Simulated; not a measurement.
**Geometry relaxation of GaNH$_{2}$Cl**

The run: geometry relaxation of GaNH$_{2}$Cl, multiplicity 2. Method and program: wB97X-V/def2-SVP, UKS.

Figures and captions count atoms from 1; the log counts them from 0 in places.

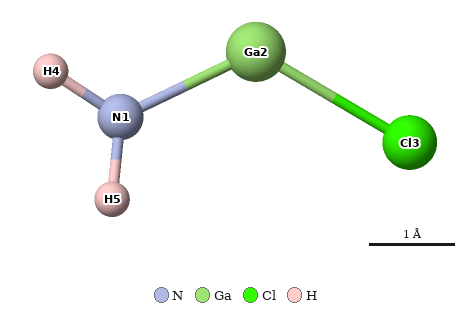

The structure as given in the input (ball-and-stick view, seen at a tilt; atoms are numbered from 1 in the order of the input). Sticks mark near contacts.

**Input**
```yaml
basis:
  gaussian:
    orbitals: def2-SVP
crystal:
  periodic: [false, false, false]
  atoms:
    - {symbol: "N", position_ang: [-0.193400, 1.027000, -0.045900]}
    - {symbol: Ga, position_ang: [0.233000, -0.711000, 0.012900]}
    - {symbol: Cl, position_ang: [-0.740100, -2.208600, -1.123700]}
    - {symbol: H, position_ang: [0.201900, 1.691500, 0.596800]}
    - {symbol: H, position_ang: [-1.028600, 1.358600, -0.495600]}
magnetization:
  spin_polarized: true
  initial_magnetization: 1
hamiltonian:
  xc: {name: wB97X-V}
relax: {}
```

Hardware: 1 thread of Arm Neoverse V2, 24 GiB of memory available, shared host.

Command:
```bash
dft run in.yaml --threads 1 --pin off --max-ram 3480MiB --events-out events.jsonl --progress --plain --runs-dir runs
```

**Output**
```
The last accepted step is kept in runs//last_step.txt (removed where the run ends without a failure and the disk answers)
Functional definition: wB97X-V
  name "wB97X-V"
  parameter omega = 0.3/bohr
  parameter cx = 0.167
  parameter cx1 = 0.603
  parameter cx2 = 1.194
  parameter css0 = 0.556
  parameter css1 = -0.257
  parameter cos0 = 1.219
  parameter cos1 = -1.850
  parameter b = 6.0
  parameter c = 0.01
  exchange = spin_sum(e_x_unif_sr(omega)*poly(b97_u_x, 1 - cx, cx1, cx2)) + cx*exact_x_sr(omega) + exact_x_lr(omega)
  correlation = spin_sum(e_c_pw_same_spin*poly(b97_u_same, css0, css1))
      + integral(e_c_pw_opposite_spin*poly(b97_u_opposite, cos0, cos1)) + vv10(b, c)
773 factors; integrals over basis functions are off by at most 2.4e-4 eV
207 factors; integrals over basis functions are off by at most 1.8e-6 eV
mean field evaluation 1: about -66400.3643 eV, gradient 3.3e1 eV
mean field evaluation 2: about -66399.6566 eV, gradient 3.7e1 eV
mean field evaluation 4: about -66405.1552 eV, gradient 1.1e0 eV
mean field evaluation 8: about -66405.1783 eV, gradient 7.3e-2 eV
mean field evaluation 16: about -66405.1784 eV, gradient 1.1e-4 eV
mean field -66405.17840853 eV, -2440.3452954670 hartree, gradient 1.7e-5 eV, S^2 0.752329; 0 other end points of the search recorded, 0 dependent functions left out
the calculation of the forces begins
reference -66405.17840784 eV, -2440.3452954416 hartree; 29, 28 occupied and 45, 46 virtual orbitals, 773 factors
relax step   1: F+E_penalty+E_count = -66405.17840853 eV  Δ(F+E_penalty+E_count) = +0.000e0 eV  max|allowed force component| = 9.258e-1 eV/Å  Δτ_max = 0.0000 Å  (33 SCF iters, accepted)
these checks for a lower state are left out or cut short: starts, cluster_reference, orbital_swaps, neighbouring_geometries, increment
773 factors; integrals over basis functions are off by at most 2.6e-4 eV
207 factors; integrals over basis functions are off by at most 1.8e-6 eV
mean field -66405.24910398 eV, -2440.3478934767 hartree, gradient 1.2e-5 eV, S^2 0.752567; 0 other end points of the search recorded, 0 dependent functions left out
the calculation of the forces begins
reference -66405.24910320 eV, -2440.3478934481 hartree; 29, 28 occupied and 45, 46 virtual orbitals, 773 factors
relax step   2: F+E_penalty+E_count = -66405.24910398 eV  Δ(F+E_penalty+E_count) = -7.070e-2 eV  max|allowed force component| = 1.769e-1 eV/Å  Δτ_max = 0.0915 Å  (37 SCF iters, accepted)
these checks for a lower state are left out or cut short: starts, cluster_reference, orbital_swaps, neighbouring_geometries, increment
773 factors; integrals over basis functions are off by at most 2.6e-4 eV
207 factors; integrals over basis functions are off by at most 1.7e-6 eV
mean field evaluation 32: about -66405.2525 eV, gradient 7.8e-5 eV
mean field -66405.25249041 eV, -2440.3480179259 hartree, gradient 7.8e-5 eV, S^2 0.752599; 0 other end points of the search recorded, 0 dependent functions left out
the calculation of the forces begins
reference -66405.25248962 eV, -2440.3480178966 hartree; 29, 28 occupied and 45, 46 virtual orbitals, 773 factors
relax step   3: F+E_penalty+E_count = -66405.25249041 eV  Δ(F+E_penalty+E_count) = -3.386e-3 eV  max|allowed force component| = 9.488e-2 eV/Å  Δτ_max = 0.0277 Å  (34 SCF iters, accepted)
these checks for a lower state are left out or cut short: starts, cluster_reference, orbital_swaps, neighbouring_geometries, increment
773 factors; integrals over basis functions are off by at most 2.7e-4 eV
207 factors; integrals over basis functions are off by at most 1.8e-6 eV
mean field -66405.24984983 eV, -2440.3479208861 hartree, gradient 8.1e-5 eV, S^2 0.752590; 0 other end points of the search recorded, 0 dependent functions left out
the calculation of the forces begins
reference -66405.24984903 eV, -2440.3479208569 hartree; 29, 28 occupied and 45, 46 virtual orbitals, 773 factors
relax step   4: F+E_penalty+E_count = -66405.24984983 eV  Δ(F+E_penalty+E_count) = +2.641e-3 eV  max|allowed force component| = 4.876e-1 eV/Å  Δτ_max = 0.0164 Å  (33 SCF iters, rejected (line search))
these checks for a lower state are left out or cut short: starts, cluster_reference, orbital_swaps, neighbouring_geometries, increment
773 factors; integrals over basis functions are off by at most 2.6e-4 eV
207 factors; integrals over basis functions are off by at most 1.7e-6 eV
mean field -66405.25357898 eV, -2440.3480579300 hartree, gradient 7.7e-5 eV, S^2 0.752595; 0 other end points of the search recorded, 0 dependent functions left out
the calculation of the forces begins
reference -66405.25357818 eV, -2440.3480579008 hartree; 29, 28 occupied and 45, 46 virtual orbitals, 773 factors
relax step   5: F+E_penalty+E_count = -66405.25357898 eV  Δ(F+E_penalty+E_count) = -1.089e-3 eV  max|allowed force component| = 4.157e-2 eV/Å  Δτ_max = 0.0080 Å  (34 SCF iters, accepted)
these checks for a lower state are left out or cut short: starts, cluster_reference, orbital_swaps, neighbouring_geometries, increment
773 factors; integrals over basis functions are off by at most 2.6e-4 eV
207 factors; integrals over basis functions are off by at most 1.8e-6 eV
mean field -66405.25394579 eV, -2440.3480714100 hartree, gradient 7.7e-5 eV, S^2 0.752585; 0 other end points of the search recorded, 0 dependent functions left out
the calculation of the forces begins
reference -66405.25394499 eV, -2440.3480713807 hartree; 29, 28 occupied and 45, 46 virtual orbitals, 773 factors
relax step   6: F+E_penalty+E_count = -66405.25394579 eV  Δ(F+E_penalty+E_count) = -3.668e-4 eV  max|allowed force component| = 1.473e-2 eV/Å  Δτ_max = 0.0216 Å  (35 SCF iters, accepted)
these checks for a lower state are left out or cut short: starts, cluster_reference, orbital_swaps, neighbouring_geometries, increment
773 factors; integrals over basis functions are off by at most 2.6e-4 eV
207 factors; integrals over basis functions are off by at most 1.7e-6 eV
mean field -66405.25426204 eV, -2440.3480830322 hartree, gradient 7.9e-5 eV, S^2 0.752580; 0 other end points of the search recorded, 0 dependent functions left out
the calculation of the forces begins
reference -66405.25426125 eV, -2440.3480830028 hartree; 29, 28 occupied and 45, 46 virtual orbitals, 773 factors
relax step   7: F+E_penalty+E_count = -66405.25426204 eV  Δ(F+E_penalty+E_count) = -3.163e-4 eV  max|allowed force component| = 3.416e-3 eV/Å  Δτ_max = 0.0176 Å  (33 SCF iters, accepted)
773 factors; integrals over basis functions are off by at most 2.6e-4 eV
207 factors; integrals over basis functions are off by at most 1.7e-6 eV
mean field evaluation 64: about -66405.2543 eV, gradient 2.1e-2 eV
```

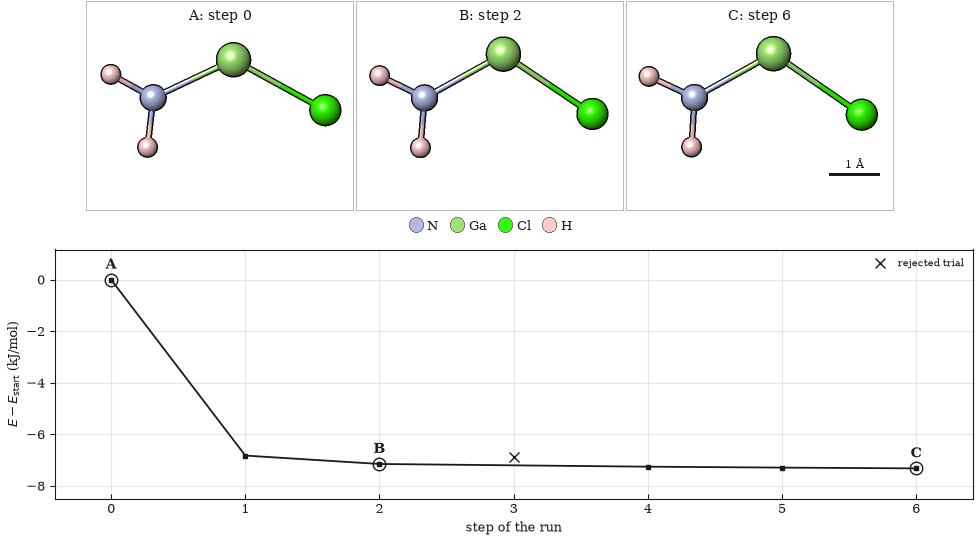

Frames of the relaxation (ball-and-stick view, seen at a tilt) above the curves, on which the letters mark them (the first geometry is step 0 here and step 1 in the log).

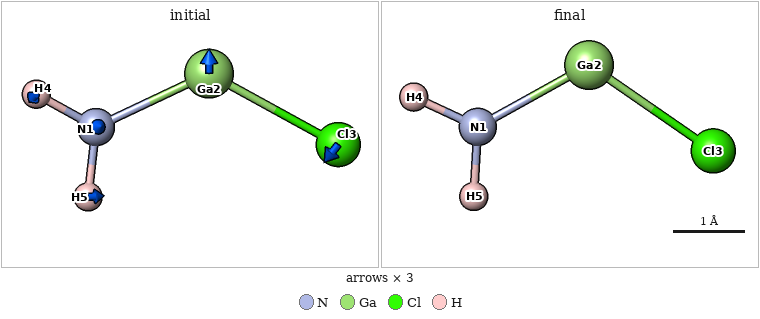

Before (left) and after (right) the relaxation, at one scale (ball-and-stick view, seen at a tilt). The blue arrows give the displacements, magnified 3 times. After 6 geometry steps the energy has fallen by 7.32 kJ/mol. Largest force component: 0.93 eV/Å at the start, 0.0034 eV/Å at the end. The line search rejected the trial step at point 3 (counted from 0) and went back. Ga2 moves most after the best rigid fit: 0.12 Å. By element the largest moves are Ga 0.12 Å, Cl 0.12 Å, N 0.09 Å, H 0.09 Å. Among the contacts that change: Ga2–Cl3 2.117 → 2.174 Å, N1–Ga2 1.791 → 1.815 Å, N1–H5 1.005 → 1.016 Å, N1–H4 1.005 → 1.014 Å. Among the angles that change: N1–Ga2–Cl3 124.0° → 115.0°, Ga2–N1–H4 121.8° → 124.7°. (Atoms are counted from 1 in the order of the input.)

```
mean field -66405.25426204 eV, -2440.3480830322 hartree, gradient 7.9e-5 eV, S^2 0.752580; 1 other end points of the search recorded, 0 dependent functions left out
the calculation of the forces begins
reference -66405.25426125 eV, -2440.3480830029 hartree; 29, 28 occupied and 45, 46 virtual orbitals, 773 factors
Total energy: -66405.25426125 eV, -2440.3480830029 hartree
Atom 0 at    -0.228365     0.985192     0.021861 Å, force    -0.000507    -0.001488     0.001053 eV/Å
Atom 1 at     0.334890    -0.739324     0.076792 Å, force     0.001091     0.001320     0.002292 eV/Å
Atom 2 at    -0.801932    -2.117934    -1.161153 Å, force    -0.001605    -0.002968    -0.003110 eV/Å
Atom 3 at     0.189206     1.745468     0.546496 Å, force     0.001500     0.003416    -0.000205 eV/Å
Atom 4 at    -1.021000     1.284098    -0.539496 Å, force    -0.000479    -0.000280    -0.000031 eV/Å
Dipole moment:     0.165787     0.480164     0.251198 e Å
```

**Trajectory as extended XYZ (Å, eV, eV/Å), 7 frames, from step=1 to step=7**
```
5
Properties=species:S:1:pos:R:3:forces:R:3 step=1 energy=-66405.17841
N    -0.1934    1.0270   -0.0459   -0.1016   0.0333  -0.1985
Ga    0.2330   -0.7110    0.0129    0.9258  -0.1773   0.7577
Cl   -0.7401   -2.2086   -1.1237   -0.5298  -0.4863  -0.5614
H     0.2019    1.6915    0.5968    0.1411   0.3175   0.2306
H    -1.0286    1.3586   -0.4956   -0.4355   0.3128  -0.2284
5
Properties=species:S:1:pos:R:3:forces:R:3 step=2 energy=-66405.24910
N    -0.2114    1.0033   -0.0247    0.0421   0.1156   0.0725
Ga    0.3010   -0.7286    0.0715    0.1241  -0.1769   0.0613
Cl   -0.7778   -2.1564   -1.1540   -0.0570  -0.0128  -0.0504
H     0.2000    1.7163    0.5691   -0.0680   0.0390  -0.0587
H    -1.0390    1.3229   -0.5173   -0.0412   0.0352  -0.0247
5
Properties=species:S:1:pos:R:3:forces:R:3 step=3 energy=-66405.25249
N    -0.2226    0.9920   -0.0056    0.0828   0.0617   0.0949
Ga    0.3223   -0.7373    0.0847   -0.0438  -0.0294  -0.0508
Cl   -0.7890   -2.1321   -1.1610    0.0099   0.0090   0.0146
H     0.1985    1.7280    0.5538   -0.0759  -0.0123  -0.0678
H    -1.0363    1.3070   -0.5274    0.0270  -0.0290   0.0091
5
Properties=species:S:1:pos:R:3:forces:R:3 step=4 energy=-66405.24985 accepted=F
N    -0.2145    0.9918    0.0047   -0.4876  -0.2283  -0.4414
Ga    0.3319   -0.7377    0.0800   -0.0125  -0.0072  -0.0106
Cl   -0.7987   -2.1217   -1.1581    0.0009   0.0007  -0.0021
H     0.1861    1.7312    0.5541    0.1637   0.3591   0.2316
H    -1.0319    1.2938   -0.5361    0.3355  -0.1243   0.2224
5
Properties=species:S:1:pos:R:3:forces:R:3 step=5 energy=-66405.25358
N    -0.2211    0.9916    0.0017   -0.0126  -0.0175  -0.0045
Ga    0.3238   -0.7388    0.0817   -0.0187  -0.0017  -0.0217
Cl   -0.7924   -2.1305   -1.1616    0.0008   0.0085   0.0054
H     0.1944    1.7345    0.5519   -0.0110   0.0401   0.0010
H    -1.0318    1.3007   -0.5293    0.0416  -0.0294   0.0198
5
Properties=species:S:1:pos:R:3:forces:R:3 step=6 energy=-66405.25395
N    -0.2199    0.9889    0.0104   -0.0057  -0.0004   0.0048
Ga    0.3387   -0.7374    0.0693   -0.0072  -0.0013   0.0073
Cl   -0.8060   -2.1230   -1.1544    0.0054   0.0062  -0.0055
H     0.1795    1.7412    0.5605    0.0053   0.0007  -0.0147
H    -1.0195    1.2878   -0.5413    0.0021  -0.0052   0.0082
5
Properties=species:S:1:pos:R:3:forces:R:3 step=7 energy=-66405.25426
N    -0.2284    0.9852    0.0219   -0.0005  -0.0015   0.0011
Ga    0.3349   -0.7393    0.0768    0.0011   0.0013   0.0023
Cl   -0.8019   -2.1179   -1.1612   -0.0016  -0.0030  -0.0031
H     0.1892    1.7455    0.5465    0.0015   0.0034  -0.0002
H    -1.0210    1.2841   -0.5395   -0.0005  -0.0003   0.0000
```

**Results in brief**

| quantity | value |
| --- | --- |
| outcome | converged |
| total energy | −2440.348083 hartree |
| basis functions | 74 |
| largest force | 0.005 eV/Å |
| ⟨S²⟩ | 0.753 |
| SCF solution under orbital rotations | stable |
| dipole moment | 2.72 D |
| wall time | 83 s |
| peak memory | 0.31 GiB |
